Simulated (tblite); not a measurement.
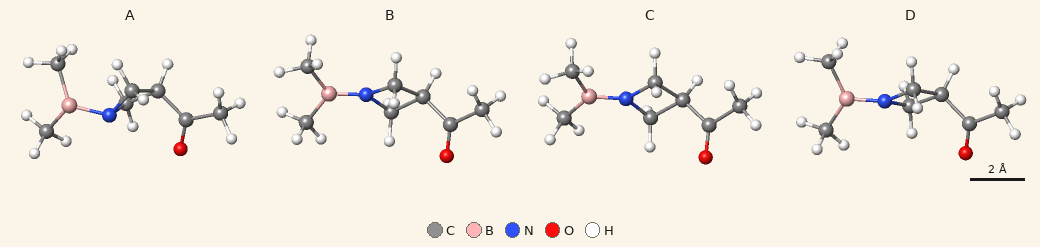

4 geometries from one relaxation of C7H14BNO, in shuffled order. Style: ball-and-stick. Shown at a tilt.

Method: GFN2-xTB geometry optimisation, gas phase (tblite). 

Order the frames from highest to lowest energy.

Answer. A, D, B, C. They are steps 0, 19, 39, 109, at +2.210 eV, +0.739 eV, +0.254 eV relative to the last. The largest moves after the best rigid fit, 1.49 Å, are those of H atoms. Largest moves by element: H 1.49 Å, O 0.90 Å, N 0.87 Å, C 0.84 Å, B 0.54 Å. Near-neighbour distances that change, for instance: B–N 1.534 → 1.380 Å, C–H 1.135 → 1.087 Å, C–O 1.245 → 1.203 Å, C–C 1.507 → 1.545 Å. Bond angles that change, for instance: B–N–C 106.7° → 134.3°, B–N–C 116.6° → 132.6°, H–C–H 116.9° → 109.6°. Among other motions, torsion angles change about C–C by about 30°, C–C by about 25°, C–C by about 25°. Over 109 geometry steps the energy falls by 2.210 eV. Cost: 0.81 s on 1 thread of Arm Neoverse V2 (shared host).
